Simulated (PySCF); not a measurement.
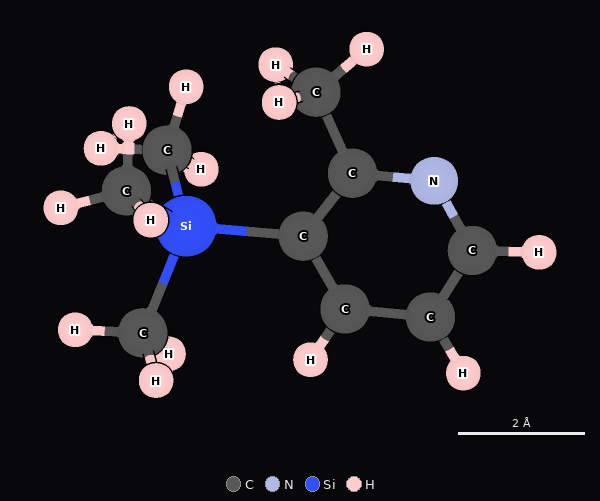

**Figure 1.** The input geometry (ball-and-stick view, seen at a tilt).

**NMR shielding calculation, with input and output: C₉H₁₅NSi**

System: C₉H₁₅NSi, SMILES Cc1ncccc1[Si](C)(C)C.
Method: GIAO KT2/6-31G* NMR shielding, non-relativistic, gas phase (PySCF 2.14.0).

The geometry comes from this level: GFN2-xTB. Figures and captions count atoms from 1; the log counts them from 0 in places.

## The input
```
{"job": {"xc": "KT2", "basis": "6-31G*", "kind": "nmr", "pop": false}, "charge": 0, "multiplicity": 1}
C      1.471541     1.912312    -0.515949
C      1.689804     0.459308    -0.231058
N      2.957210     0.072576    -0.264339
C      3.258886    -1.188054    -0.011352
C      2.303143    -2.140289     0.293942
C      0.978775    -1.735561     0.326041
C      0.631076    -0.413733     0.060806
Si    -1.201832     0.101448     0.077000
C     -1.804106     0.390126    -1.713515
C     -1.506313     1.657040     1.142981
C     -2.240346    -1.316663     0.820947
H      1.194617     2.432606     0.398602
H      2.395080     2.341723    -0.894311
H      0.677799     2.053088    -1.243784
H      4.312284    -1.434755    -0.058215
H      2.581506    -3.163203     0.497420
H      0.208548    -2.455621     0.559468
H     -1.625345    -0.483702    -2.333298
H     -2.870954     0.591877    -1.730770
H     -1.307482     1.230952    -2.187326
H     -0.908606     1.645997     2.049676
H     -1.277329     2.571419     0.606004
H     -2.548998     1.710979     1.441824
H     -2.212418    -2.206864     0.200037
H     -1.896722    -1.591273     1.813709
H     -3.280864    -1.019119     0.908733
```

The first line tells a small driver script what to run in PySCF; the rest is the geometry in Å.

Machine: 1 CPU thread, shared host.

Command:
```bash
OMP_NUM_THREADS=1 python <driver script> task.json out
```

## What the program printed
```
coarse grid: 21760 points
cycle   1  E = -705.9825532887  dE =  1.134e+00  |g| = 7.936e-01  |ddm| = 4.825e+00
cycle   2  E = -705.8436846266  dE =  1.389e-01  |g| = 1.060e+00  |ddm| = 2.058e+00
cycle   3  E = -706.1550004125  dE = -3.113e-01  |g| = 1.227e-01  |ddm| = 1.232e+00
cycle   4  E = -706.1579568488  dE = -2.956e-03  |g| = 5.438e-02  |ddm| = 1.566e-01
cycle   5  E = -706.1585575455  dE = -6.007e-04  |g| = 2.158e-02  |ddm| = 7.987e-02
cycle   6  E = -706.1586890973  dE = -1.316e-04  |g| = 6.628e-03  |ddm| = 3.376e-02
cycle   7  E = -706.1587007261  dE = -1.163e-05  |g| = 1.998e-03  |ddm| = 8.791e-03
cycle   8  E = -706.1587018312  dE = -1.105e-06  |g| = 4.759e-04  |ddm| = 2.870e-03
final grid: 204376 points
cycle   9  E = -705.9469022912  dE = -2.154e-04  |g| = 1.155e-02  |ddm| = 7.374e-02
cycle  10  E = -705.9468717287  dE =  3.056e-05  |g| = 1.581e-02  |ddm| = 3.065e-02
cycle  11  E = -705.9469377770  dE = -6.605e-05  |g| = 2.756e-03  |ddm| = 1.861e-02
cycle  12  E = -705.9469394752  dE = -1.698e-06  |g| = 8.137e-04  |ddm| = 3.737e-03
cycle  13  E = -705.9469396420  dE = -1.668e-07  |g| = 2.660e-04  |ddm| = 1.211e-03
cycle  14  E = -705.9469396621  dE = -2.008e-08  |g| = 5.285e-05  |ddm| = 3.441e-04
cycle  15  E = -705.9469396628  dE = -6.962e-10  |g| = 1.591e-05  |ddm| = 6.657e-05
```

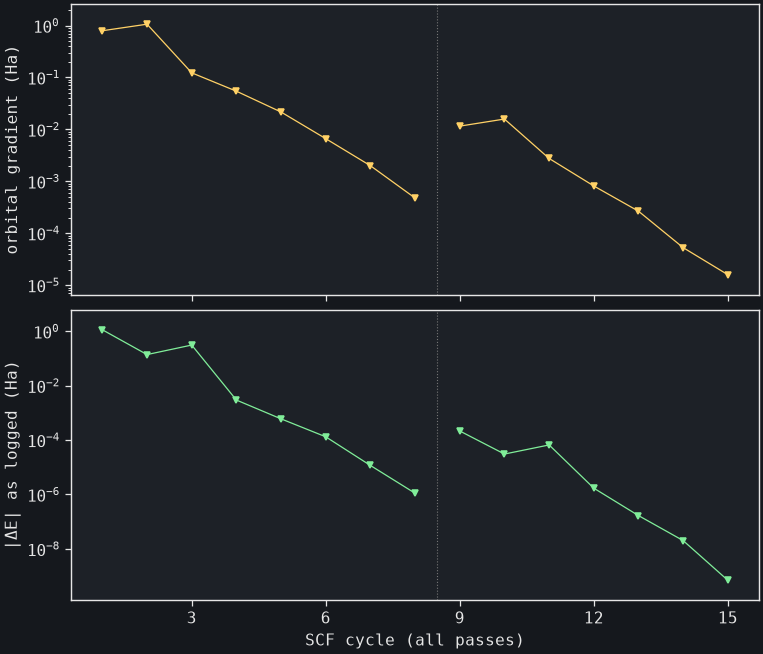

**Figure 2.** Convergence of the self-consistent field: orbital gradient and size of the energy change against the SCF cycle. The dotted line marks the change from a coarse to the final integration grid. The first 8 cycles use a coarse grid, the final grid takes over at cycle 9, and the field converges after 15 cycles in all.

```
converged SCF energy = -705.9469396628

GIAO shielding tensors (ppm)
atom      isotropic    diamagn.    paramagn.     s11        s22        s33       span
  0 C      167.008     258.406     -91.398    143.279    167.436    190.310     47.031
  1 C       50.287     253.496    -203.209    -32.066     31.097    151.829    183.895
  2 N      -23.517     330.024    -353.541   -248.149    -94.609    272.206    520.355
  3 C       62.492     256.868    -194.376    -23.565     59.051    151.990    175.555
  4 C       89.381     256.777    -167.396     -0.528     83.968    184.704    185.232
  5 C       70.553     260.782    -190.229    -25.617     56.779    180.498    206.115
  6 C       78.262     260.998    -182.735      7.838     40.941    186.007    178.170
  7 Si     406.186     885.099    -478.913    393.615    408.162    416.780     23.165
  8 C      194.678     253.410     -58.732    189.819    193.707    200.508     10.688
  9 C      193.944     253.700     -59.756    189.465    193.103    199.264      9.800
 10 C      195.475     253.318     -57.843    192.369    194.456    199.600      7.231
 11 H       29.632      33.886      -4.254     24.773     31.368     32.756      7.983
 12 H       29.883      31.732      -1.849     25.323     28.712     35.615     10.292
 13 H       29.776      35.010      -5.234     24.468     31.770     33.090      8.622
 14 H       24.035      26.706      -2.671     19.893     24.935     27.277      7.384
 15 H       25.697      28.475      -2.778     22.708     25.614     28.769      6.060
 16 H       25.015      34.606      -9.592     19.805     23.658     31.581     11.776
 17 H       32.314      32.364      -0.050     28.177     30.130     38.637     10.460
 18 H       32.182      31.040       1.142     27.989     29.671     38.886     10.897
 19 H       31.933      32.654      -0.721     26.624     30.961     38.212     11.588
 20 H       32.051      32.845      -0.794     28.493     29.894     37.766      9.274
 21 H       31.852      32.794      -0.942     27.369     30.430     37.756     10.387
 22 H       32.177      31.344       0.833     27.277     30.339     38.915     11.638
 23 H       32.001      32.377      -0.377     27.938     29.452     38.611     10.674
 24 H       32.089      32.425      -0.337     28.286     29.482     38.499     10.213
 25 H       32.266      31.165       1.101     27.714     30.300     38.785     11.070
```

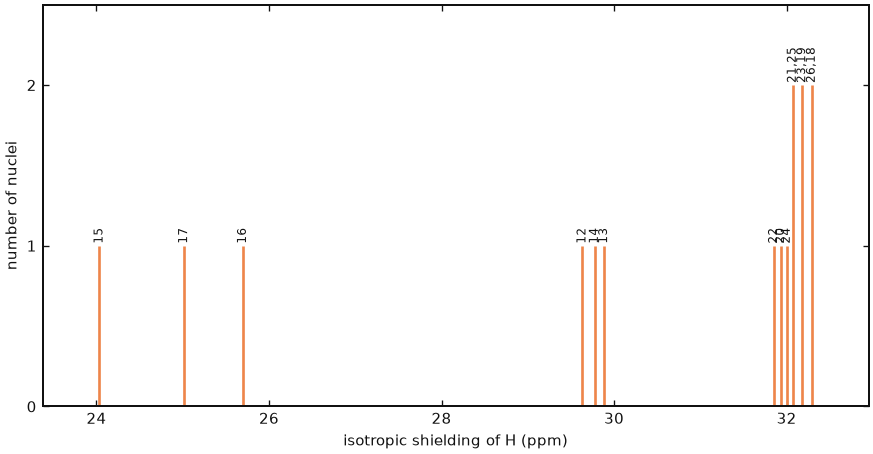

**Figure 3.** Isotropic shieldings of the hydrogen nuclei in this fixed geometry, labelled by atom number; shielding grows to the right, so chemical shift grows to the left. The least shielded is H15 (24.0 ppm), the most shielded H18 (32.3 ppm).

## Summary

```tsv
quantity	value
outcome	converged
total energy	−705.946940 hartree
HOMO	−5.43 eV
LUMO	−1.19 eV
dipole moment	1.86 D
isotropic shielding, C	50.3 to 195.5 ppm
isotropic shielding, N	−23.5 ppm
isotropic shielding, Si	406.2 ppm
isotropic shielding, H	24.0 to 32.3 ppm
wall time	56 s
peak memory	0.85 GiB
```

Hardware: one thread of Arm Neoverse V2. The machine was shared with other jobs.
